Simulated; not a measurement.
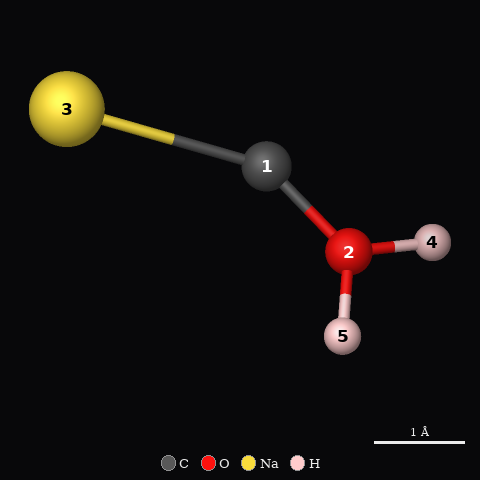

State: charge +1, singlet. Computed geometry: PBE-D4/def2-SVP optimisation. No frequency run is at hand to confirm it as a minimum.

List the bonds and their lengths.

| bond | length (Å) |
| --- | --- |
| C1–O2 | 1.334 |
| C1–Na3 | 2.373 |
| O2–H4 | 1.009 |
| O2–H5 | 1.052 |

Run time: the run behind this (5 atoms in its input) took 13 s on 2 threads of Arm Neoverse V1. The host was shared, and the program was a development build.
